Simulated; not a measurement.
## Electronic structure of C7H16CuN2P in real space

Input file:

```
crystal:
  periodic: [false, false, false]
  atoms:
    - {symbol: Cu, position_ang: [-0.703412, -1.213607, 0.067343]}
    - {symbol: N, position_ang: [1.194440, -0.935547, -0.051732]}
    - {symbol: C, position_ang: [2.137781, -2.035245, -0.079785]}
    - {symbol: C, position_ang: [1.662789, 0.312239, -0.107173]}
    - {symbol: C, position_ang: [3.155756, 0.538110, -0.194585]}
    - {symbol: C, position_ang: [0.850562, 1.470642, -0.089720]}
    - {symbol: C, position_ang: [-0.556740, 1.601308, -0.025243]}
    - {symbol: C, position_ang: [-1.102429, 3.011962, -0.035753]}
    - {symbol: N, position_ang: [-1.405881, 0.574292, 0.039037]}
    - {symbol: C, position_ang: [-2.827660, 0.849713, 0.098260]}
    - {symbol: H, position_ang: [2.765110, -2.045356, -0.992834]}
    - {symbol: H, position_ang: [1.588156, -2.987000, -0.050446]}
    - {symbol: H, position_ang: [2.833138, -2.030088, 0.782968]}
    - {symbol: H, position_ang: [3.679539, 0.085897, 0.664430]}
    - {symbol: H, position_ang: [3.577217, 0.067424, -1.098971]}
    - {symbol: H, position_ang: [3.398917, 1.607712, -0.220678]}
    - {symbol: H, position_ang: [1.396869, 2.414430, -0.138635]}
    - {symbol: H, position_ang: [-0.294892, 3.754002, -0.069111]}
    - {symbol: H, position_ang: [-1.716542, 3.209816, 0.858845]}
    - {symbol: H, position_ang: [-1.758501, 3.178901, -0.906933]}
    - {symbol: H, position_ang: [-3.191924, 1.442500, -0.763619]}
    - {symbol: H, position_ang: [-3.121413, 1.404167, 1.011764]}
    - {symbol: H, position_ang: [-3.382194, -0.099483, 0.100194]}
    - {symbol: P, position_ang: [-1.763287, -3.059267, 0.230691]}
    - {symbol: H, position_ang: [-1.241155, -4.313828, -0.219440]}
    - {symbol: H, position_ang: [-3.057953, -3.272593, -0.339342]}
    - {symbol: H, position_ang: [-2.116303, -3.531104, 1.530468]}
basis:
  gaussian: {orbitals: def2-TZVP, fitting: {mean_field: def2-universal-jkfit}, initial_orbitals: start.molden}
hamiltonian: {xc: pbe0, dispersion: d4}
scf: {omitted_lower_state_checks: [starts]}
output: {orbitals: {seedname: orbitals}}
```

Launched as:

```sh
dft run in.yaml --threads 2 --pin off --events-out ev --progress --plain --max-ram 22528MiB --backend cuda --devices 0, --max-vram 18GiB
```

Geometry: r2SCAN-D4/def2-SVP.

These are results of RKS PBE0-D4/def2-TZVP, not measurements.

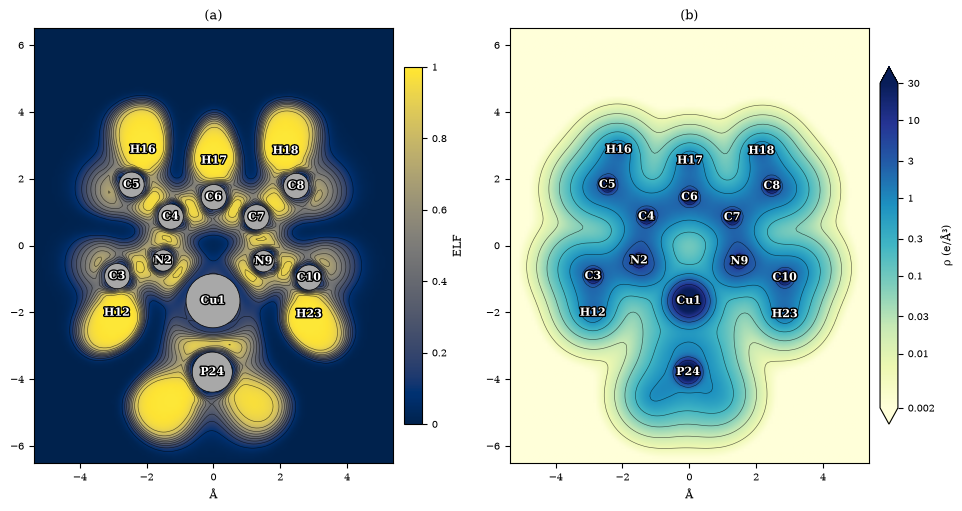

Figure 1. (a) ELF; (b) total electron density on the plane of atoms Cu1, N2 and C4. Grey discs cover the atomic cores in the ELF map.

> What does the map show?

Atoms in the plane: Cu, N, C, H and P.
C–N (1.33 Å): the density is about 2.5 e/Å³ at the midpoint; the ELF peaks at about 0.90 between the atoms; localised, covalent bonding.
C–C (1.41 Å): the density is about 2 e/Å³ at the midpoint; the ELF peaks at about 0.95 between the atoms: a covalent bond.
Cu–N (1.92 Å): ρ is about 0.7 e/Å³ halfway; the ELF peaks at about 0.90 in the valence shell of N, 0.6 Å from its nucleus, and is about 0.20 at the midpoint.
Cu–P (2.13 Å): ρ is about 0.67 e/Å³ halfway; the ELF peaks at about 0.85 between the atoms.
C–H (1.09 Å): ρ is about 2 e/Å³ halfway; the ELF climbs to about 1 towards the hydrogen, as it does in any bond to H: an ordinary covalent bond to hydrogen.

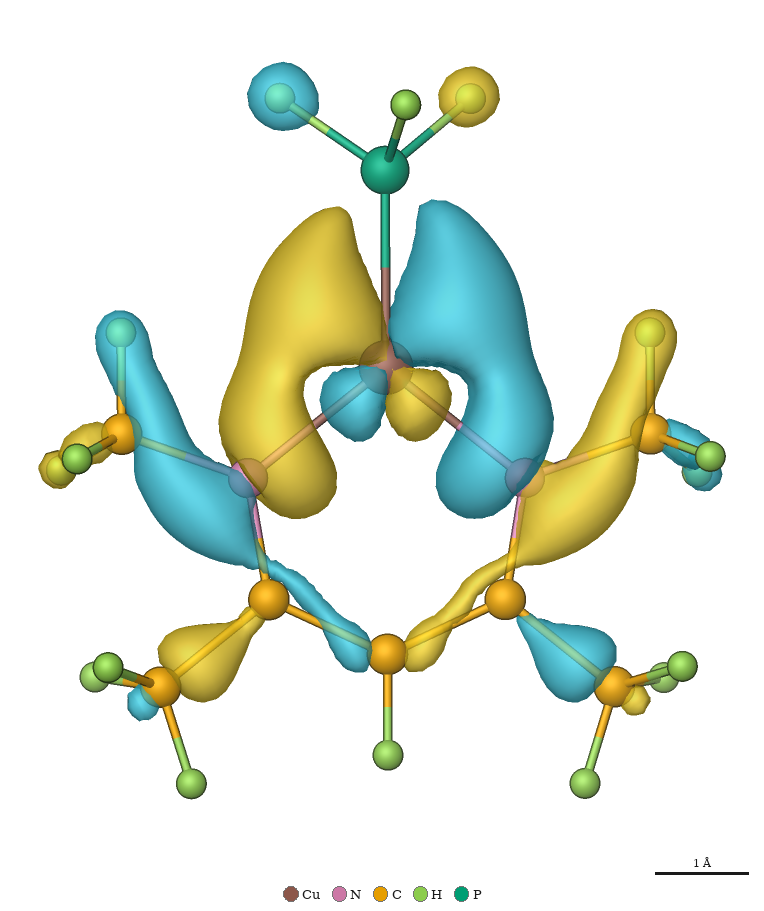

Figure 2. The HOMO−1 at ±0.1 Å⁻³ᐟ² (yellow and cyan are the two phases), seen across its widest extent.

> Where does this orbital lie, and at what energy?

Its weight (Hirshfeld) is mainly on Cu1 (about 50 %), N9 (about 10 %) and N2 (about 10 %). Its energy is −5.64 eV.

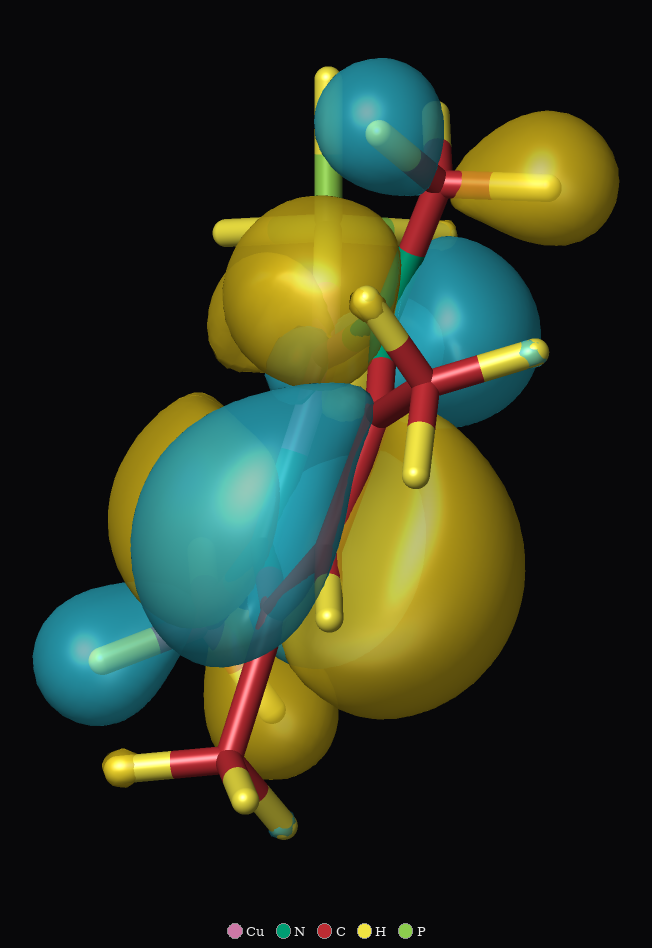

Figure 3. The HOMO at ±0.06 Å⁻³ᐟ² (yellow and cyan are the two phases), seen at an oblique angle.

> Describe this orbital and give its energy.

It lies mainly on C6 (about 30 %), N2 (about 15 %), N9 (about 15 %), C7 (about 5 %) and C4 (about 5 %). Its energy is −4.93 eV.

Timing: the PBE0-D4/def2-TZVP single point behind this (27 atoms in its input) took 3.2 s (wall time) on one NVIDIA H100 GPU, with 2 threads of AMD EPYC 7R13. The host and GPU were shared, so the time is rough. The program was a development build.
